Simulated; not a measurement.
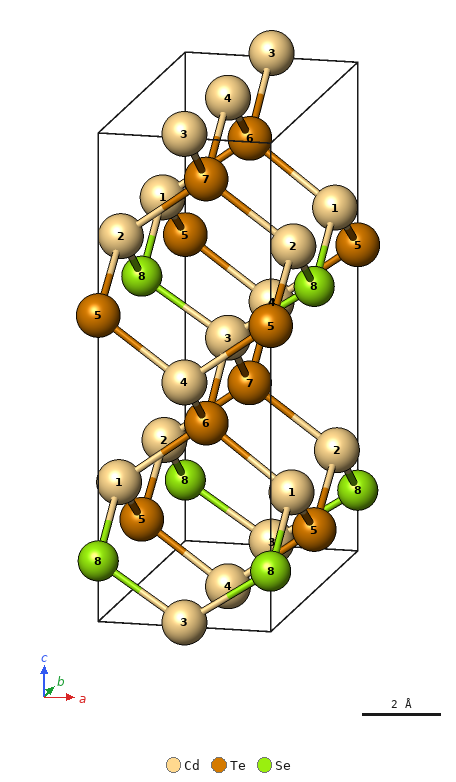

*The structure as given in the input (ball-and-stick view of the cell 2 times as large as that of the calculation, set on its symmetry axes, seen slightly off an axis; atoms are numbered from 1 in the order of the input). An atom can appear more than once, as a periodic image.*

Near neighbours in the periodic cell (some may lie outside the picture): Cd has 1 Se at 2.72 Å and 3 Te at 2.85 to 2.86 Å; Cd has 2 Se at 2.75 Å and 2 Te at 2.88 Å; Cd has 4 Te at 2.83 Å; Te has 4 Cd at 2.83 to 2.88 Å; Se has 4 Cd at 2.72 to 2.75 Å.

# Phonon calculation of Cd4Te3Se

- system: Cd4Te3Se (Amm2, 8 atoms in the cell)
- method: DFT PBE, scalar-relativistic, plane waves, PAW

The structure was made by a generator, so it may or may not be a known phase. The run did not end well. Figures and captions count atoms from 1; the log counts them from 0 in places.

**Input**
```yaml
crystal:
  lattice:
    - [4.6076473295, 0.0, 0.0]
    - [0.0, 4.6077348188, 6.5104728931]
    - [0.0, -4.6077348188, 6.5104728931]
  atoms:
    - { symbol: Cd, position: [0.0, 0.4851384602, 0.0062700543] }
    - { symbol: Cd, position: [0.0, 0.0062700543, 0.4851384602] }
    - { symbol: Cd, position: [0.5, 0.0084832752, 0.0084832752] }
    - { symbol: Cd, position: [0.5, 0.4998127471, 0.4998127471] }
    - { symbol: Te, position: [0.0, 0.6264069735, 0.6264069735] }
    - { symbol: Te, position: [0.5, 0.6262406086, 0.1236098746] }
    - { symbol: Te, position: [0.5, 0.1236098746, 0.6262406086] }
    - { symbol: Se, position: [0.0, 0.1240390064, 0.1240390064] }
basis:
  ecutwfc: 420
kpoints:
  mp_grid: { grid: [8, 6, 6] }
hamiltonian:
  xc: pbe
scf:
  occupations: { method: fixed }
output:
  eigenvalues: true
phonons:
  method: dfpt
  dielectric: true
  rigid_motions: translations
  eigenvectors: true
  qmesh: [2, 1, 1]
  temperatures: { t_max: 1000, t_step: 100 }
  qpath:
    path:
      - [[0.0, 0.0, 0.0], [0.0, 0.5, 0.5], [0.0, 0.62477533, 0.37522467]]
      - [[0.0, 0.37522467, -0.37522467], [0.0, 0.0, 0.0], [0.5, 0.0, 0.0], [0.5, 0.37522467, -0.37522467]]
      - [[0.5, 0.62477533, 0.37522467], [0.5, 0.5, 0.5], [0.0, 0.5, 0.5]]
      - [[0.0, 0.0, 0.0], [0.0, 0.5, 0.0], [0.5, 0.5, 0.0], [0.5, 0.0, 0.0], [0.5, 0.5, 0.5]]
    npoints: 8
```

Run as:
```bash
dft run input.yaml --threads 4 --pin off --max-ram 8192MiB --backend cpu --events-out ev --progress --plain --runs-dir out
```

**Output**
```
Warning: phonons: the dynamical matrix that this run interpolates holds no multipole term above the dipole-dipole one, and a site of this crystal is no centre of inversion, so its interpolated transverse optical and acoustic branches and sound speeds can stay off near Gamma, and the density of states and the thermodynamics with them. What a run solves at a wave vector of phonons.qpoints, Gamma apart, where the deck admits one, is free of this, and under fd what a larger phonons.supercell samples
Engine: dft, x86_64-unknown-linux-gnu
Pseudopotentials: kind: paw
Pseudopotential: Cd, paw, valence charge 20, recommended cutoff 420 eV (normal), Cd.paw
Pseudopotential: Te, paw, valence charge 16, recommended cutoff 420 eV (normal), Te.paw
Pseudopotential: Se, paw, valence charge 16, recommended cutoff 420 eV (normal), Se.paw
Functional definition: PBE
  parameter kappa = 0.804
  parameter beta = 0.06672455060314922
  exchange = pbe_x(kappa = kappa, mu = beta*pi^2/3)
  correlation = pbe_c(beta = beta)
Crystal: 8 atoms, lattice volume = 276.445 Å³
Basis set: ecut = 420 eV, 5425 PW (Γ), exchange–correlation on 64×108×108 points (8 copies of the dense FFT grid, shifted against one another)
Bands: 87, of which v1, the nominal top of the filled ones, is band 72 counted from 1 (71 counted from 0)
Symmetry: 4 space group operations
k-points: 148 of 288 (irreducible under 1 space group operation, time reversal used)
Non-local potential: Cd, projectors of the file, l = 0: 3, l = 1: 2, l = 2: 2, l = 3: 1
Non-local potential: Te, projectors of the file, l = 0: 2, l = 1: 2, l = 2: 2, l = 3: 2
Non-local potential: Se, projectors of the file, l = 0: 2, l = 1: 2, l = 2: 3, l = 3: 1
PAW form: soft (Blöchl's): semilocal exchange-correlation on the pseudo side does not see the compensation charge
PAW one-centre angular grid: Cd, 590 points (default); XC on 64 Gauss nodes
PAW one-centre angular grid: Te, 590 points (default); XC on 64 Gauss nodes
PAW one-centre angular grid: Se, 590 points (default); XC on 64 Gauss nodes
Initial density: superposition of atomic densities (neutral atoms: chi_scale 0, normalization atom), corrected by the library's trained network
Initial wavefunctions: pseudopotential atomic-orbital guess
Functional: x = pbe(κ = 0.804, μ = 0.2195149727645171), c = pbe(β = 0.06672455060314922)
SCF iter   1: F=—  HF=-59430.721460 eV  |F-HF|=—  |Δ(HF+E_count)|=         —  Δρ=1.44e-3  dr2=1.44e-2  ethr=1.77e-3  ⟨swp⟩=5.0  Hψ=39051  notcnv=0  defer=1878
preconditioner: auto → Resta (q_TF=auto, 2.447 Å⁻¹)  ε∞=3.9  [insulator: Δε(μ)=0.323 eV  Ē_g=11.172 eV  n_scr=64 (ndim 8)  ℏωp=19.0 eV  f_vac=0.210  ε∞_Penn≈3.9]
SCF iter   2: F=—  HF=-59430.720017 eV  |F-HF|=—  |Δ(HF+E_count)|=   1.44e-3  Δρ=7.16e-4  dr2=3.24e-3  ethr=1.00e-5  ⟨swp⟩=2.9  Hψ=20786  notcnv=0  defer=1924
SCF iter   3: F=—  HF=-59430.719900 eV  |F-HF|=—  |Δ(HF+E_count)|=   1.17e-4  Δρ=2.43e-4  dr2=2.55e-4  ethr=2.25e-6  ⟨swp⟩=2.0  Hψ=16932  notcnv=0  defer=1924
SCF iter   4: F=—  HF=-59430.720009 eV  |F-HF|=—  |Δ(HF+E_count)|=   1.09e-4  Δρ=1.03e-4  dr2=5.67e-5  ethr=1.77e-7  ⟨swp⟩=2.0  Hψ=16788  notcnv=0  defer=1923
SCF iter   5: F=—  HF=-59430.720103 eV  |F-HF|=—  |Δ(HF+E_count)|=   9.34e-5  Δρ=2.80e-5  dr2=3.85e-6  ethr=3.94e-8  ⟨swp⟩=2.0  Hψ=16731  notcnv=0  defer=1556
SCF iter   6: F=—  HF=-59430.720300 eV  |F-HF|=—  |Δ(HF+E_count)|=   1.97e-4  Δρ=1.06e-5  dr2=3.93e-7  ethr=2.67e-9  ⟨swp⟩=2.1  Hψ=19700  notcnv=0  defer=1433
SCF iter   7: F=—  HF=-59430.720301 eV  |F-HF|=—  |Δ(HF+E_count)|=   8.69e-7  Δρ=5.45e-6  dr2=8.24e-8  ethr=2.73e-10  ⟨swp⟩=2.0  Hψ=21520  notcnv=0  defer=1435
SCF iter   8: F=—  HF=-59430.720301 eV  |F-HF|=—  |Δ(HF+E_count)|=   6.14e-8  Δρ=1.63e-6  dr2=7.59e-9  ethr=5.72e-11  ⟨swp⟩=2.0  Hψ=22112  notcnv=0  defer=1436
SCF iter   9: F=—  HF=-59430.720301 eV  |F-HF|=—  |Δ(HF+E_count)|=   1.20e-8  Δρ=4.16e-7  dr2=9.15e-10  ethr=5.27e-12  ⟨swp⟩=2.0  Hψ=21520  notcnv=0  defer=1440
SCF iter  10: F=—  HF=-59430.720301 eV  |F-HF|=—  |Δ(HF+E_count)|=   2.15e-9  Δρ=1.78e-7  dr2=1.74e-10  ethr=1.00e-12  ⟨swp⟩=2.0  Hψ=19744  notcnv=0  defer=1440
SCF iter  11: F=-59430.720301 eV  HF=-59430.720301 eV  |F-HF|=2.18e-11  |Δ(HF+E_count)|=  2.11e-10  Δρ=7.35e-8  dr2=1.97e-11  ethr=1.00e-12  ⟨swp⟩=15.7  Hψ=87168  notcnv=0
SCF 1 converged in 11 iterations: F = -59430.720301 eV  dr2 = 1.97e-11
  greatest PAW one-centre occupation: 1.000 electrons in one spin orbital (limit 2), on the Cd atom at site 3 (counted from 0), in its partial waves of l = 0
NSCF: frozen V_eff on 2 k-points
DFPT response loops at Γ: preconditioner auto → none (the input reference at scf.mixing.eps_inf says where Resta's filter doesn't serve); β = 0.50; Broyden in place of MSR1
the run's response loops start from zero, take more passes and end by a threshold: the memory limit or budget leaves too little room for the subspace of the ground state's own states beside the solves, or none could be made (phonons.method)
── the response to a field on a shifted mesh, of 8×6×6 k-points 0 0.75 0.25 of a step off Γ: an SCF that follows is theirs, and a resumed run solves both again ──
k-points: 288 (irreducible under 1 space group operation)
Initial density: handed on by an earlier stage of this run
Initial wavefunctions: pseudopotential atomic-orbital guess (no wavefunctions were taken with the density)
iter 1 solved again at ethr=1.09e-7 eV; its pass at ethr=3.10e-3 eV (dr2=1.57e-4 eV) is discarded
SCF iter   1: F=—  HF=-59430.720644 eV  |F-HF|=—  |Δ(HF+E_count)|=         —  Δρ=9.65e-6  dr2=6.52e-7  ethr=1.09e-7  ⟨swp⟩=4.0  Hψ=143755  notcnv=0  defer=3742
preconditioner: auto → Resta (q_TF=auto, 2.447 Å⁻¹)  ε∞=3.9  [insulator: Δε(μ)=0.519 eV  Ē_g=11.159 eV  n_scr=64 (ndim 8)  ℏωp=19.0 eV  f_vac=0.208  ε∞_Penn≈3.9]
SCF iter   2: F=—  HF=-59430.720826 eV  |F-HF|=—  |Δ(HF+E_count)|=   1.82e-4  Δρ=5.47e-6  dr2=1.97e-7  ethr=4.53e-10  ⟨swp⟩=2.0  Hψ=35618  notcnv=0  defer=3667
SCF iter   3: F=-59430.720826 eV  HF=-59430.720826 eV  |F-HF|=1.53e-9  |Δ(HF+E_count)|=   4.90e-8  Δρ=1.35e-6  dr2=7.50e-9  ethr=6.94e-11  ⟨swp⟩=11.8  Hψ=118828  notcnv=0
SCF 1 converged in 3 iterations: F = -59430.720826 eV  dr2 = 7.50e-9
WARN: field response: the 8×6×6 k-mesh looks too coarse for the field response at k = (0.0000, 0.0000, 0.0000), direct gap 0.333 eV: take ε∞, Z* and everything formed from them as unconverged in the mesh. The response there varies over an interband length of 4.70 Å as this mesh's differences read it, which a coarse mesh reads short; the mesh's real-space period, 36.9 Å, is under 14 times that, 65.8 Å: for a basis or its points there was no room (the run's memory limit does not hold the making of the basis), and two shifted k-meshes were not solved: memory limit exceeded: the `dfpt response` phase needs 12.45 GiB against the run's memory maximum of 8.00 GiB; else type a denser kpoints.mp_grid, and compare
DFPT response loops at Γ: mixed as the last ones told, above
```

**Outcome**

| quantity | value |
| --- | --- |
| outcome | stopped at the time limit |
| space group (tolerance 0.01 Å) | Amm2 (38) |
| hardware | 4 threads of AMD EPYC (Zen 5), 192 GiB of memory available, shared host |
| wall time | 42 min (CPU time 2.8 h) |
| peak memory | 6.6 GiB |

**What went wrong**

The run was cut off by its time limit, so the output is incomplete. Notes on the run: the k-point mesh is coarse for the field response.
